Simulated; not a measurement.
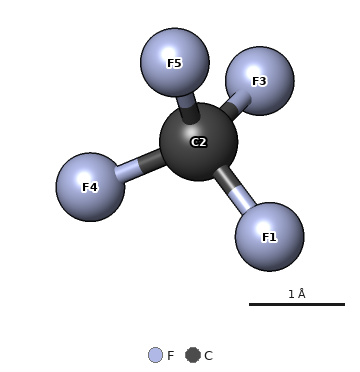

*The structure (ball-and-stick view, seen at a tilt; atoms are numbered from 1 in the order of the input).*

**CF₄: frequency calculation**

CF₄, computed with CCSD/cc-pVDZ, RHF.

The geometry was optimised with CCSD/cc-pVDZ. Figures and captions count atoms from 1; the log counts them from 0 in places.

### Input
```yaml
crystal:
  periodic: [false, false, false]
  atoms:
    - {symbol: F, position_ang: [-0.853537, 0.025495, 0.993476]}
    - {symbol: C, position_ang: [0.010000, -0.014738, -0.008318]}
    - {symbol: F, position_ang: [1.162083, -0.503228, 0.421794]}
    - {symbol: F, position_ang: [-0.465882, -0.789073, -0.970017]}
    - {symbol: F, position_ang: [0.197337, 1.207844, -0.478536]}
basis:
  gaussian: {orbitals: cc-pVDZ}
correlation: {method: ccsd}
accuracy: high
scf: {omitted_lower_state_checks: [cluster_reference]}
phonons: {temperatures: {t_min: 298.15, t_max: 298.15, t_step: 1}}
```

Command:
```bash
dft run job.yaml --threads 1 --pin off --max-ram 3480MiB --events-out events.jsonl --progress --plain --runs-dir runs
```

### What the program printed
```
Functional definition: HF
  name "HF"
  exchange = exact_x
  correlation = 0
these checks for a lower state are left out or cut short: cluster_reference
1591 factors; integrals over basis functions are off by at most 1.7e-9 eV
mean field evaluation 1: about -11850.6536 eV, gradient 4.8e1 eV
mean field evaluation 2: about -11850.8931 eV, gradient 4.9e1 eV
mean field evaluation 4: about -11854.9861 eV, gradient 2.7e0 eV
mean field evaluation 8: about -11855.0271 eV, gradient 2.6e-2 eV
mean field evaluation 16: about -11855.0271 eV, gradient 1.1e-8 eV
mean field -11855.02705565 eV, -435.6642086693 hartree, gradient 1.1e-8 eV, S^2 0.000000; 0 other end points of the search recorded, 0 dependent functions left out
5 core orbitals not correlated: weight in the atoms' cores, before any rotation towards them, 1.000 or more for the frozen orbitals, at most 0.000 for the correlated occupied ones
reference -11855.02705565 eV, -435.6642086693 hartree; 16, 16 occupied and 49, 49 virtual orbitals, 1591 factors
second order -23.68754689 eV of doubles, -0.00000000 eV of singles
cycle   1  -23.40664837 eV  change    2.8e-1 eV  update   9.2e-2
cycle   2  -23.83649271 eV  change   -4.3e-1 eV  update   2.4e-2
cycle   3  -23.94043343 eV  change   -1.0e-1 eV  update   1.1e-2
cycle   4  -23.93066770 eV  change    9.8e-3 eV  update   1.9e-3
cycle   5  -23.92953551 eV  change    1.1e-3 eV  update   7.9e-4
cycle   6  -23.93006815 eV  change   -5.3e-4 eV  update   1.8e-4
cycle   7  -23.92989145 eV  change    1.8e-4 eV  update   5.3e-5
cycle   8  -23.92984627 eV  change    4.5e-5 eV  update   1.1e-5
cycle   9  -23.92984832 eV  change   -2.1e-6 eV  update   2.6e-6
cycle  10  -23.92984875 eV  change   -4.3e-7 eV  update   5.7e-7
cycle  11  -23.92984913 eV  change   -3.8e-7 eV  update   1.6e-7
cycle  12  -23.92984937 eV  change   -2.4e-7 eV  update   4.4e-8
cycle  13  -23.92984939 eV  change   -1.8e-8 eV  update   2.0e-8
cycle  14  -23.92984931 eV  change    8.0e-8 eV  update   9.6e-8
cycle  15  -23.92984926 eV  change    5.4e-8 eV  update   2.2e-8
cycle  16  -23.92984928 eV  change   -2.0e-8 eV  update   6.2e-9
cycle  17  -23.92984927 eV  change    2.2e-9 eV  update   2.1e-9
the calculation of the forces begins
these checks for a lower state are left out or cut short: starts, cluster_reference, orbital_swaps, neighbouring_geometries, increment
1591 factors; integrals over basis functions are off by at most 1.7e-9 eV
mean field -11855.03062976 eV, -435.6643400154 hartree, gradient 3.2e-8 eV, S^2 0.000000; 0 other end points of the search recorded, 0 dependent functions left out
[... from here on the field's lines of each further geometry are left out, up to the last ...]
5 core orbitals not correlated: weight in the atoms' cores, before any rotation towards them, 1.000 or more for the frozen orbitals, at most 0.000 for the correlated occupied ones
reference -11855.02434990 eV, -435.6641092346 hartree; 16, 16 occupied and 49, 49 virtual orbitals, 1591 factors
second order -23.69048033 eV of doubles, -0.00000000 eV of singles
cycle   1  -23.40874650 eV  change    2.8e-1 eV  update   9.2e-2
cycle   2  -23.83898522 eV  change   -4.3e-1 eV  update   2.4e-2
cycle   3  -23.94307301 eV  change   -1.0e-1 eV  update   1.1e-2
cycle   4  -23.93329246 eV  change    9.8e-3 eV  update   1.9e-3
cycle   5  -23.93215748 eV  change    1.1e-3 eV  update   7.9e-4
cycle   6  -23.93269204 eV  change   -5.3e-4 eV  update   1.8e-4
cycle   7  -23.93251506 eV  change    1.8e-4 eV  update   5.3e-5
cycle   8  -23.93246969 eV  change    4.5e-5 eV  update   1.1e-5
cycle   9  -23.93247188 eV  change   -2.2e-6 eV  update   2.6e-6
cycle  10  -23.93247229 eV  change   -4.0e-7 eV  update   5.8e-7
cycle  11  -23.93247274 eV  change   -4.6e-7 eV  update   1.6e-7
cycle  12  -23.93247295 eV  change   -2.0e-7 eV  update   4.6e-8
cycle  13  -23.93247297 eV  change   -2.4e-8 eV  update   2.2e-8
cycle  14  -23.93247325 eV  change   -2.8e-7 eV  update   1.1e-7
cycle  15  -23.93247324 eV  change    9.7e-9 eV  update   2.2e-8
cycle  16  -23.93247324 eV  change   -5.5e-9 eV  update   5.2e-9
cycle  17  -23.93247325 eV  change   -1.6e-9 eV  update   1.6e-9
the calculation of the forces begins
these checks for a lower state are left out or cut short: starts, cluster_reference, orbital_swaps, neighbouring_geometries, increment
1591 factors; integrals over basis functions are off by at most 1.7e-9 eV
mean field -11855.02958958 eV, -435.6643017893 hartree, gradient 3.2e-8 eV, S^2 0.000000; 0 other end points of the search recorded, 0 dependent functions left out
5 core orbitals not correlated: weight in the atoms' cores, before any rotation towards them, 1.000 or more for the frozen orbitals, at most 0.000 for the correlated occupied ones
reference -11855.02958958 eV, -435.6643017893 hartree; 16, 16 occupied and 49, 49 virtual orbitals, 1591 factors
second order -23.68461914 eV of doubles, -0.00000000 eV of singles
cycle   1  -23.40455141 eV  change    2.8e-1 eV  update   9.2e-2
cycle   2  -23.83400255 eV  change   -4.3e-1 eV  update   2.4e-2
cycle   3  -23.93779679 eV  change   -1.0e-1 eV  update   1.1e-2
cycle   4  -23.92804537 eV  change    9.8e-3 eV  update   1.9e-3
cycle   5  -23.92691631 eV  change    1.1e-3 eV  update   7.8e-4
cycle   6  -23.92744704 eV  change   -5.3e-4 eV  update   1.8e-4
cycle   7  -23.92727091 eV  change    1.8e-4 eV  update   5.3e-5
cycle   8  -23.92722584 eV  change    4.5e-5 eV  update   1.1e-5
cycle   9  -23.92722809 eV  change   -2.2e-6 eV  update   2.6e-6
cycle  10  -23.92722843 eV  change   -3.4e-7 eV  update   5.7e-7
cycle  11  -23.92722884 eV  change   -4.0e-7 eV  update   1.6e-7
cycle  12  -23.92722906 eV  change   -2.3e-7 eV  update   4.6e-8
cycle  13  -23.92722910 eV  change   -3.7e-8 eV  update   2.1e-8
cycle  14  -23.92722882 eV  change    2.8e-7 eV  update   9.9e-8
cycle  15  -23.92722884 eV  change   -1.5e-8 eV  update   2.0e-8
cycle  16  -23.92722882 eV  change    1.5e-8 eV  update   4.8e-9
cycle  17  -23.92722882 eV  change  -1.5e-11 eV  update   1.7e-9
the calculation of the forces begins
Total energy: -11878.95690493 eV, -436.5436144099 hartree
Atom 0 at    -0.853537     0.025495     0.993476 Å, force    -0.000860     0.000080     0.000990 eV/Å
Atom 1 at     0.010000    -0.014738    -0.008318 Å, force     0.000102    -0.000190    -0.000080 eV/Å
Atom 2 at     1.162083    -0.503228     0.421794 Å, force     0.001003    -0.000436     0.000366 eV/Å
Atom 3 at    -0.465882    -0.789073    -0.970017 Å, force    -0.000404    -0.000683    -0.000837 eV/Å
Atom 4 at     0.197337     1.207844    -0.478536 Å, force     0.000160     0.001228    -0.000439 eV/Å
Dipole moment:    -0.000003     0.000006     0.000003 e Å
Vibrations: 442.63 442.63 640.82 640.83 640.83 923.91 1354.04 1354.06 1354.06 cm⁻¹, zero-point energy 0.483155 eV
Checks for a lower state left out: cluster_reference
```

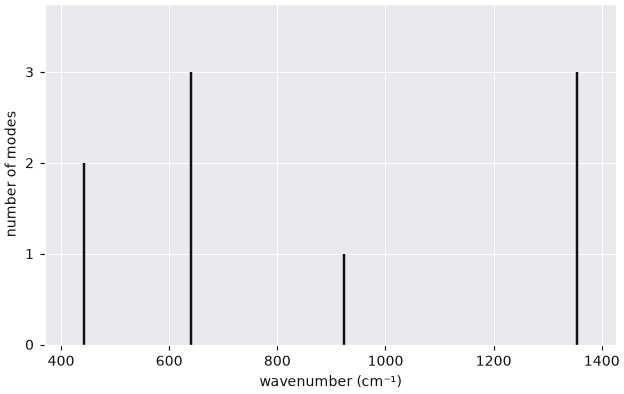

*Harmonic vibrational wavenumbers from the force constants; neighbouring modes closer than 4 cm⁻¹ are counted in one stick.*

9 modes from 443 to 1354 cm⁻¹, none imaginary.

### Summary

- outcome: converged
- total energy: −436.543614 hartree
- SCF energy: −435.664209 hartree
- MP2 energy: −436.534710 hartree
- CCSD energy: −436.543614 hartree
- correlation energy: −0.879406 hartree
- basis functions: 70
- largest force: 0.001 eV/Å
- T1 diagnostic: 0.011
- SCF solution under orbital rotations: stable
- zero-point energy: 0.017756 hartree
- wavenumbers, lowest and highest: 443 and 1354 cm⁻¹
- hardware: 1 thread of AMD EPYC (Zen 3), 192 GiB of memory available, shared host
- wall time: 6 min
- peak memory: 0.47 GiB
